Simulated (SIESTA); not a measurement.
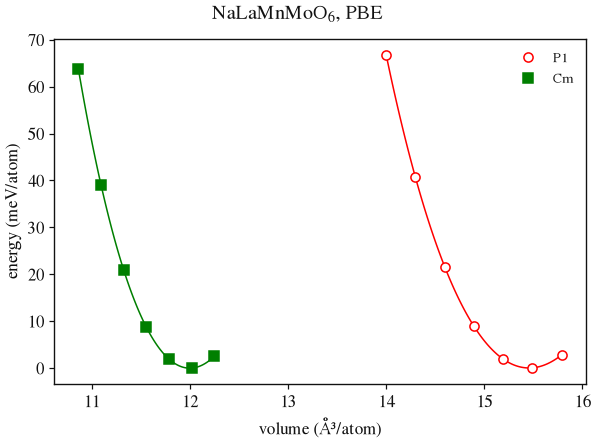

Figure. Energy against volume, with one curve for each structure, for NaLaMnMoO₆. Each energy curve has its own zero, so the curves don't rank the structures.

Settings that differ: P1: k mesh 6×6×5; Cm: k mesh 6×6×6.

The fitted equilibrium volumes, smallest first, are Cm 12.000, P1 15.457 Å³/atom. The fitted bulk moduli, smallest first, are P1 130.5, Cm 161.0 GPa.

Calculation (SIESTA 5.4.2): DFT in numerical atomic orbitals with pseudopotentials, collinear spins; energies at scaled volumes of the given cell, shape and fractions fixed, counted from the fit's minimum, third-order Birch-Murnaghan fit. Level: PBE, collinear spin.

- occupations: Fermi–Dirac
- smearing width: 0.05 eV
- potentials: PseudoDojo 0.4 standard, converted to PSML, two zetas on semicore shells

Limits of the calculation: mulliken charges of long orbitals; short basis over semicore shells; shape and atomic fractions are frozen while scaling, which makes layered, chain and framework solids too stiff.

Timing: of two timed runs behind this (PBE equation of state; inputs of 10 atoms), the shorter took 22 min of wall time and the longer 47 min, on 4 threads of AMD EPYC 7571 or Intel Xeon Platinum 8259CL (Skylake/Cascade Lake). The hosts were shared with other jobs.
